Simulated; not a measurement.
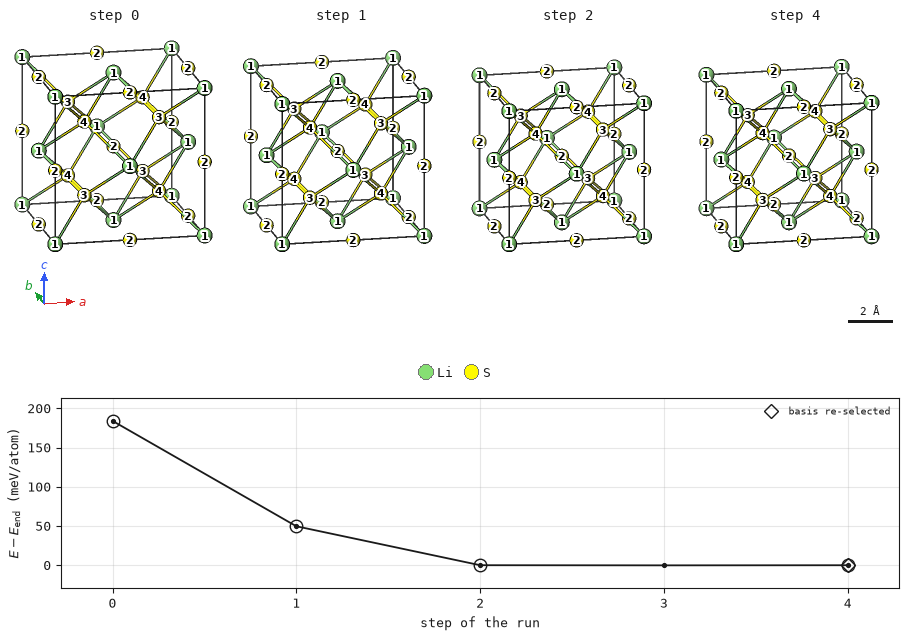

Frames of a relaxation of crystalline LiS3 (built on the BiF3 (D0_3)_225 type) (coarse preliminary run), marked on the history of the run. Style: ball-and-stick. Shown: the conventional cell (4 times the calculation's cell), slightly off an axis. Lengths and directions refer to the drawn axes.

Case: BiF3 (D0_3) type (Fm-3m, No. 225).

Level of theory: DFT PBE, scalar-relativistic, plane waves, PAW. Set-up: plane-wave cutoff 420 eV; k-point mesh 4 × 4 × 4; occupations gaussian; smearing width 0.1 eV; no spin polarisation; cell and atoms relaxed; force threshold 0.04 eV/Å; at most 70 steps.

What happens along the run?

The energy falls by 184 meV per atom in 3 accepted moves (4 points after the start). All forces vanish by symmetry, so only the cell relaxes. The pressure goes from −8.39 to −0.06 GPa. The SCF was repeated once at an unchanged geometry on a basis and grid sized afresh for the cell, which shifted the energy by 0.1 meV per atom at most. The atoms keep their places relative to the cell (all moves are under 0.005 Å). The volume changes by −25.7 %, with a = b = c 7.006 → 6.344 Å (−9.4 %). Among the contacts that change: Li1–S3 3.034 → 2.747 Å. The space group stays Fm-3m (No. 225). The run took 5.1 s on 1 thread of Arm Neoverse V1, on a shared host, peak memory 0.31 GiB. From step 0 to 1: volume −13.9 %, energy −134 meV per atom. From step 1 to 2: volume −14.6 %, energy −49.7 meV per atom. From step 2 to 4: volume +1.0 %, energy 0.0 meV per atom.

```tsv
step	E − E(0), meV/atom	pressure, GPa	volume, Å³/atom	note
0	0.00	-8.39	21.492	
1	-134.41	-5.54	18.500	
2	-184.07	0.44	15.799	
3	-184.25	-0.06	15.959	
4	-184.10	-0.06	15.959	same geometry, new basis
```
